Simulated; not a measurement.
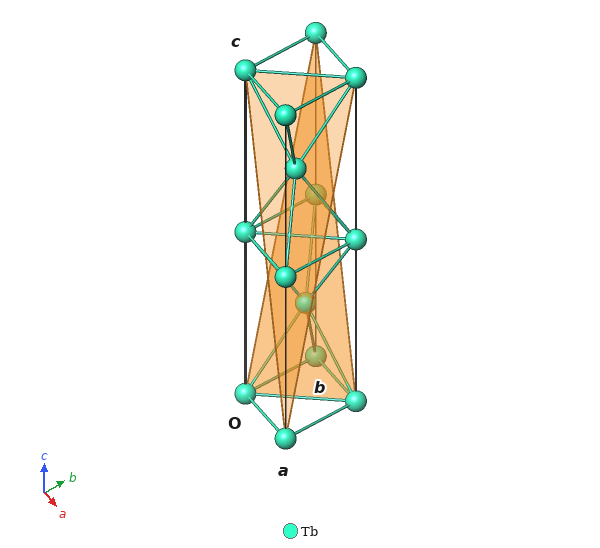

Every member of one family of equally spaced planes, hx + ky + lz = a whole number, that cuts the unit cell is shaded (one member passes through the origin O). Crystal: Tb, the geometry relaxed at fixed volume with DFT r2SCAN, scalar-relativistic, plane waves, PAW; the starting structure was generated, so it need not be a known form of this composition. All values are computed from the atomic coordinates in the standard setting (tolerance 0.002 Å).

a = 3.595 Å, b = 3.595 Å, c = 11.515 Å, α = 90.00°, β = 90.00°, γ = 120.00°.

Question: Index the planes.

Answer: (1 −1 1), in four indices (1 −1 0 1); the opposite sign names the same planes. The member next to the origin meets the axes a at 1, b at −1, c at 1.

Question: What is the spacing?

Answer: d = 3.005 Å.

Question: Which atoms of the cell lie in these planes (within 0.03 Å)?

Answer: 1 of the 4 Tb.

Cost: the r2SCAN fixed-volume relaxation behind this (4 atoms in its input) needed 8.5 min of wall time on 4 threads (processor not recorded). The program was a development build.
